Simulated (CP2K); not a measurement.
# CH7B2SbSn (SMILES [SbH2][CH2][B]1[BH][SnH2]1): GFN2-xTB

What is the energy change on altering one bond length of CH7B2SbSn at GFN2-xTB? 

The results are computed with CP2K 2026.2.

4 further runs of the same task are left out: 1 that didn't finish, 3 set aside as unsound or not needed.

### Step 1. Starting point

CH7B2SbSn has 12 atoms, charge 0, and is taken as a singlet. As SMILES, `[SbH2][CH2][B]1[BH][SnH2]1`. Geometry: a rough force-field guess. This is one conformer, not always the lowest.

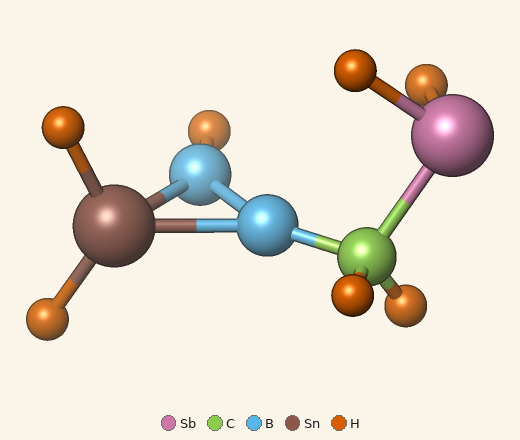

The structure, seen from a chosen angle (antimony pink, carbon green, boron blue, tin brown, hydrogen orange).

### Step 2. Energy and forces at GFN2-xTB

calc.inp reads:

```
&force_eval
   method Quickstep
   &dft
      &qs
         method XTB
         eps_default 1.0E-10
         &xtb
            gfn_type TBLITE
            &tblite
               method GFN2
            &end tblite
            check_atomic_charges F
         &end xtb
      &end qs
      &poisson
         periodic NONE
         poisson_solver ANALYTIC
      &end poisson
      &scf
         scf_guess ATOMIC
         eps_scf 1.0E-07
         max_scf 150
         added_mos 2
         &diagonalization
            algorithm STANDARD
         &end diagonalization
         &mixing
            method DIRECT_P_MIXING
            alpha 0.4
         &end mixing
      &end scf
      &print
         &moments
            periodic F
            reference COM
            max_moment 1
         &end moments
         &mo ON
            energies T
            occupation_numbers T
            ndigits 6
            &each
               qs_scf 0
            &end each
            add_last NUMERIC
         &end mo
         &hirshfeld OFF
         &end hirshfeld
      &end print
   &end dft
   &subsys
      &cell
         abc 17.8 16.9 16.9
         periodic NONE
      &end cell
      &coord
         Sb    -2.390300    -1.073100     1.008600
         C     -0.308900    -1.383900     0.890400
         B      0.368600    -0.176600     0.126400
         B      0.815900     1.588700     0.091100
         Sn     1.575400     0.456900    -1.545200
         H     -2.204200     0.646800     1.537900
         H     -2.481900    -0.548900    -0.693400
         H     -0.076600    -2.305400     0.329700
         H      0.110600    -1.450200     1.959700
         H      0.600100     2.633700     0.630000
         H      0.736200     0.983100    -2.959600
         H      3.332100     0.573700    -1.341300
      &end coord
      &topology
         &center_coordinates
         &end center_coordinates
      &end topology
   &end subsys
   &print
      &forces ON
      &end forces
   &end print
&end force_eval

&global
   project calc
   run_type ENERGY_FORCE
   print_level MEDIUM
&end global
```

Command:

```bash
$ OMP_NUM_THREADS=1 cp2k.psmp -i calc.inp -o calc.out
```

Log:

```text
CP2K| version string:                                       CP2K version 2026.2
[...]
 GLOBAL| Method name                                                        CP2K
[...]
 GLOBAL| Run type                                                   ENERGY_FORCE
[...]
                             - Atoms:                                         12
[...]
                             - Spherical basis functions:                     37
[...]
 Number of electrons:                                                         26
[...]
  *** SCF run converged in    46 steps ***
[...]
  Fermi energy:                                                -0.31449948396322
[...]
 TB_DIPOLE| Moment [Debye]         -1.97278091      -1.78271984       1.94938206
 TB_DIPOLE| Derivative [a.u.]       0.00000000       0.00000000       0.00000000
[...]
 ENERGY| Total FORCE_EVAL ( QS ) energy [hartree]            -12.274817807375857
 FORCES| Atomic forces [hartree/bohr]
 FORCES|   Atom     x               y               z               |f|
 FORCES|      1 -1.68192117E-02  1.67720147E-02 -4.57502578E-03   2.41891964E-02
 FORCES|      2  5.02512955E-02  1.05687537E-02  1.80635361E-04   5.13509871E-02
 FORCES|      3 -1.05297628E-03  2.16486439E-02  2.02502258E-02   2.96621676E-02
 FORCES|      4 -1.65704157E-02 -8.02037274E-03  1.25369451E-02   2.22728545E-02
 FORCES|      5  6.96531941E-03 -5.50728876E-03 -6.96942691E-03   1.12879943E-02
 FORCES|      6 -1.25277539E-03 -1.37403931E-02 -5.89984110E-03   1.50058646E-02
 FORCES|      7  5.35410654E-04 -1.37052298E-03  9.95773756E-03   1.00658599E-02
 FORCES|      8 -6.85507181E-03  3.62786672E-04  1.27596504E-02   1.44890407E-02
 FORCES|      9 -1.33691886E-02 -1.71352413E-03 -2.82938664E-02   3.13402974E-02
 FORCES|     10 -7.09629860E-05 -1.48400995E-02 -1.80746505E-03   1.49499337E-02
 FORCES|     11  9.10344791E-03 -7.92555872E-04  5.26945933E-04   9.15306401E-03
 FORCES|     12 -1.08648709E-02 -3.36744195E-03 -8.66651494E-03   1.43001247E-02
 FORCES| Sum     1.40512602E-16 -2.68882139E-17  1.80411242E-16
[...]
```

Run time: 0.3 s. Hardware: 1 thread of Arm Neoverse V2, shared host.

### Step 3. The distorted shape at the same level

job.inp reads:

```
&GLOBAL
  PROJECT job
  RUN_TYPE ENERGY_FORCE
  PRINT_LEVEL MEDIUM
&END
&FORCE_EVAL
  METHOD Quickstep
  &DFT
    &QS
      METHOD XTB
      EPS_DEFAULT 1.0E-10
      &XTB
        GFN_TYPE TBLITE
        &TBLITE
          METHOD GFN2
        &END
        CHECK_ATOMIC_CHARGES F
      &END
    &END
    &POISSON
      PERIODIC NONE
      POISSON_SOLVER ANALYTIC
    &END
    ! self-consistent field
    &SCF
      SCF_GUESS ATOMIC
      EPS_SCF 1.0E-07
      MAX_SCF 150
      ADDED_MOS 2
      &DIAGONALIZATION
        ALGORITHM STANDARD
      &END
      &MIXING
        METHOD DIRECT_P_MIXING
        ALPHA 0.4
      &END
    &END
    ! extra output
    &PRINT
      &MOMENTS
        PERIODIC F
        REFERENCE COM
        MAX_MOMENT 1
      &END
      &MO ON
        ENERGIES T
        OCCUPATION_NUMBERS T
        NDIGITS 6
        &EACH
          QS_SCF 0
        &END
        ADD_LAST NUMERIC
      &END
      &HIRSHFELD OFF
      &END
    &END
  &END
  &SUBSYS
    &CELL
      ABC 18 16.9 16.9
      PERIODIC NONE
    &END
    &COORD
      Sb    -2.565989    -1.084781     0.988208
      C     -0.484589    -1.395581     0.870008
      B      0.192911    -0.188281     0.106008
      B      0.640211     1.577019     0.070708
      Sn     1.399711     0.445219    -1.565592
      H     -2.379889     0.635119     1.517508
      H     -2.657589    -0.560581    -0.713792
      H     -0.252289    -2.317081     0.309308
      H     -0.065089    -1.461881     1.939308
      H      0.424411     2.622019     0.609608
      H      0.560511     0.971419    -2.979992
      H      3.332100     0.573700    -1.341300
    &END
    &TOPOLOGY
      &CENTER_COORDINATES
      &END
    &END
  &END
  ! extra output
  &PRINT
    &FORCES ON
    &END
  &END
&END
```

Command:

```bash
$ OMP_NUM_THREADS=1 cp2k.psmp -i job.inp > job.out 2>&1
```

Log:

```text
CP2K| version string:                                       CP2K version 2026.2
[...]
 GLOBAL| Method name                                                        CP2K
[...]
 GLOBAL| Run type                                                   ENERGY_FORCE
[...]
                             - Atoms:                                         12
[...]
                             - Spherical basis functions:                     37
[...]
 Number of electrons:                                                         26
[...]
  *** SCF run converged in   145 steps ***
[...]
  Fermi energy:                                                -0.31728566147593
[...]
 TB_DIPOLE| Moment [Debye]         -2.53744350      -1.84178491       2.11052095
 TB_DIPOLE| Derivative [a.u.]       0.00000000       0.00000000       0.00000000
[...]
 ENERGY| Total FORCE_EVAL ( QS ) energy [hartree]            -12.268786986613128
 FORCES| Atomic forces [hartree/bohr]
 FORCES|   Atom     x               y               z               |f|
 FORCES|      1 -1.71916561E-02  1.68442056E-02 -4.52766818E-03   2.44904080E-02
 FORCES|      2  5.10233637E-02  1.11334818E-02  6.30899415E-04   5.22277330E-02
 FORCES|      3 -3.72490848E-03  1.81546857E-02  2.02638574E-02   2.74607260E-02
 FORCES|      4 -1.53221113E-02 -5.73728634E-03  1.13900385E-02   1.99353085E-02
 FORCES|      5  2.10711046E-02 -4.21362202E-03 -5.21805896E-03   2.21127610E-02
 FORCES|      6 -1.26992592E-03 -1.37740675E-02 -5.89671688E-03   1.50369185E-02
 FORCES|      7  5.45750064E-04 -1.37809354E-03  9.98016628E-03   1.00896335E-02
 FORCES|      8 -6.71545191E-03  4.74647194E-04  1.27498573E-02   1.44180944E-02
 FORCES|      9 -1.33185036E-02 -1.84944880E-03 -2.81851180E-02   3.12282545E-02
 FORCES|     10 -4.54235790E-04 -1.49879636E-02 -1.37230286E-03   1.50575097E-02
 FORCES|     11  6.48573028E-03 -1.51240833E-04 -1.22582492E-03   6.60228883E-03
 FORCES|     12 -2.11291555E-02 -4.51529765E-03 -8.58912907E-03   2.32508551E-02
 FORCES| Sum    -6.24500451E-17 -1.62196645E-16 -1.24900090E-16
[...]
```

Run time: 0.5 s. Hardware: 1 thread of Arm Neoverse V2, shared host.

### Step 4. Summary of results

Level: GFN2-xTB.

| quantity | value |
| --- | --- |
| first shape: total energy | -12.27482 Eh |
| first shape: dipole moment (from atomic charges alone) | 3.30 D |
| first shape: HOMO energy | -8.88 eV |
| first shape: LUMO energy | -8.24 eV |
| first shape: HOMO–LUMO gap | 0.64 eV |
| first shape: largest force on an atom | 2.641 eV/Å |
| distorted shape: total energy | -12.26879 Eh |
| distorted shape: dipole moment (from atomic charges alone) | 3.78 D |
| distorted shape: HOMO energy | -8.90 eV |
| distorted shape: LUMO energy | -8.37 eV |
| distorted shape: HOMO–LUMO gap | 0.53 eV |
| distorted shape: largest force on an atom | 2.686 eV/Å |
| energy change with the Sn5–H12 bond stretched from 1.772 to 1.950 Å | 0.164 eV |

**Reading.** With the Sn5–H12 bond stretched from 1.772 to 1.950 Å the energy rises by 0.16 eV (3.8 kcal/mol). The first shape isn't relaxed at this level, so the change isn't measured from a minimum. The largest force (first shape) is 2.64 eV/Å: the shape isn't a stationary point for this species at this level. The dipole (first shape) comes from point charges on the atoms alone, without atomic dipoles, so it is partial. The dipole (distorted shape) comes from point charges on the atoms alone, without atomic dipoles, so it is partial.
